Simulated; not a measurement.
# States layer by layer in 2H-MoOS monolayer

The density of states of 2H-MoOS monolayer, projected onto the atoms of each layer (PBE-D3(BJ), 18 × 18 k-points in the plane). Symbols along the top name the layers, the dashed line is the valence edge. The brightest or darkest 1 % of values share one colour.

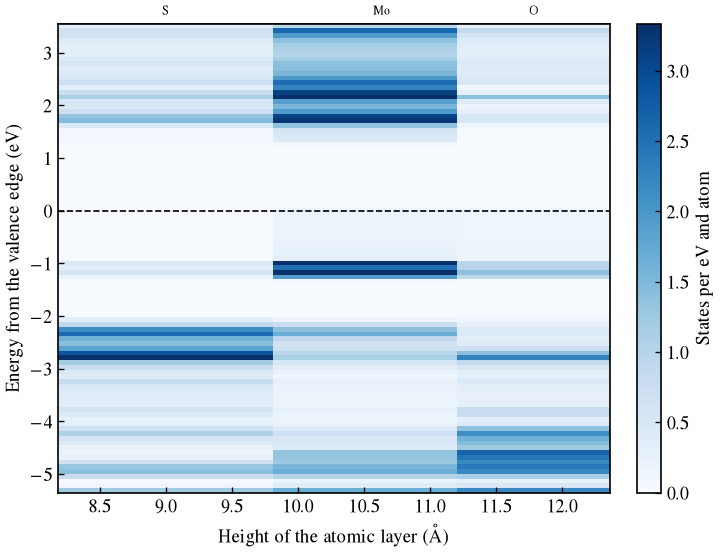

On this mesh of k-points the gap is 1.20 eV, and no layer has states in it. In the top 1 eV of the valence band the Mo layer at 10.6 Å has the most states per atom (0.49 per eV), in the lowest 1 eV of the conduction band the Mo layer at 10.6 Å (1.59). Only some of the empty bands were computed, so the map stops below the last of them and may lack states near its top. Whether such a sheet can be made isn't tested here.

Measured cost: 20 s on 2 threads of AMD EPYC 7B13 (Zen 3), shared host (SCF, bands and DOS, PBE-D3(BJ), MoSO, 3 atoms, k-mesh 18×18×1, cutoff 420 eV).
